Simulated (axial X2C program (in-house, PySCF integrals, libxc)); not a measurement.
## YbB: relativistic diatomic calculation

System: YbB, single determinant with Ω = 3/2 (not the lowest found). The distance is the PBE0 minimum at charge 0.
Method: expectation values, HF and Kohn-Sham, two-component X2C with atomic mean-field Coulomb and Gaunt terms, Yb dyall-cv3z, B dyall-v3z (cores contracted) (axial X2C program (in-house, PySCF integrals, libxc)).

Input:
```
{"zs": [70, 5], "q": 0, "bas": ["dyall-cv3z", "dyall-v3z"], "r0": 2.55, "levels": ["PBE0", "HF", "B3LYP", "PBE", "LDA"], "nst": 3}
```

The line is the task of a batch: nuclear charges, charge, bases, the levels to run, a first guess of the distance and further settings. This report covers the levels named above. The log is that of the reference distance, started from orbitals converged before.

The run was one of a batch that the task file lists, launched with:
```bash
python <driver script> task.json out
```

Output:
```
two-component X2C + atomic mean field  PBE0
basis functions 223  fitting functions 1157  grid points 5083
iter        total energy     max residual
   1     -14081.438470942     8.51e-05
   2     -14081.438470946     1.19e-05
   3     -14081.438470947     9.99e-05
   4     -14081.438470948     2.38e-05
   5     -14081.438470949     3.77e-05
   6     -14081.438470949     9.47e-07
converged
one-electron -19462.33448974  Coulomb 5623.25654925  exact exchange -74.02787398  xc functional -227.14184523  nuclear repulsion 70.31587844  atomic mean-field constant -11.50668970
```

Expectation values by level of theory:

```csv
quantity,PBE0,HF,B3LYP,PBE,LDA
effective field for an electron dipole moment (GV/cm),28.6,38.4,22.1,15.7,12.9
field gradient at the first nucleus (a.u.),−2.09,−3.96,−1.59,−0.994,−1.00
field gradient at the second nucleus (a.u.),−0.135,−0.245,−0.0966,−0.0588,−0.0566
"A∥/gI, first nucleus (MHz)",−1150,−1400,−967,−648,−597
"A∥/gI, second nucleus (MHz)",39.1,50.6,45.8,29.5,36.0
```

Each column comes from one determinant, in a basis with contracted cores. The levels disagree widely: the effective field runs from 12.9 to 38.4 GV/cm, A∥/gI at the first nucleus runs from −1400 to −597 MHz, the field gradient at the first nucleus runs from −3.96 to −0.994 a.u. and the field gradient at the second nucleus runs from −0.245 to −0.0566 a.u. They may not all have settled in the same state, and these values aren't reliable properties of the molecule.

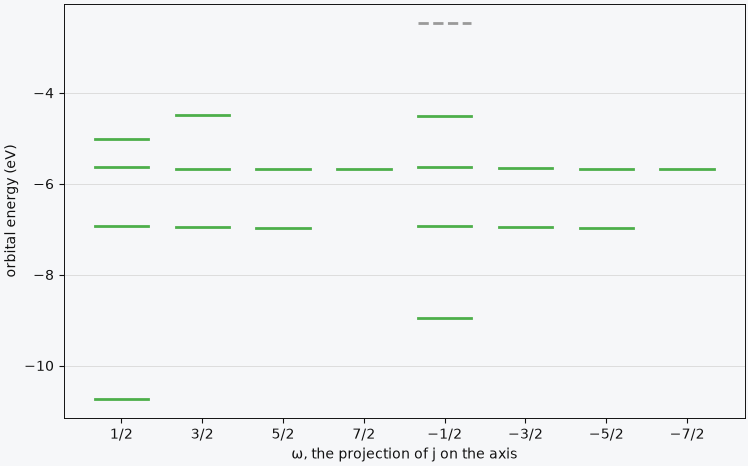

Orbital energies (PBE0) near the frontier at 2.63 Å, filled (solid) and empty (dashed). The highest filled spinor (3/2; 76 % B p, 13 % Yb d) lies at −4.50 eV, the lowest empty one (−1/2; 69 % B p, 16 % Yb d) at −2.46 eV.

Results in brief:

| quantity | value |
| --- | --- |
| outcome | converged; the levels of theory disagree widely |
| hardware | 1 thread of Arm Neoverse N1, 98 GiB of memory available, shared host |
| wall time | 9.5 s |
| peak memory | 0.42 GiB |
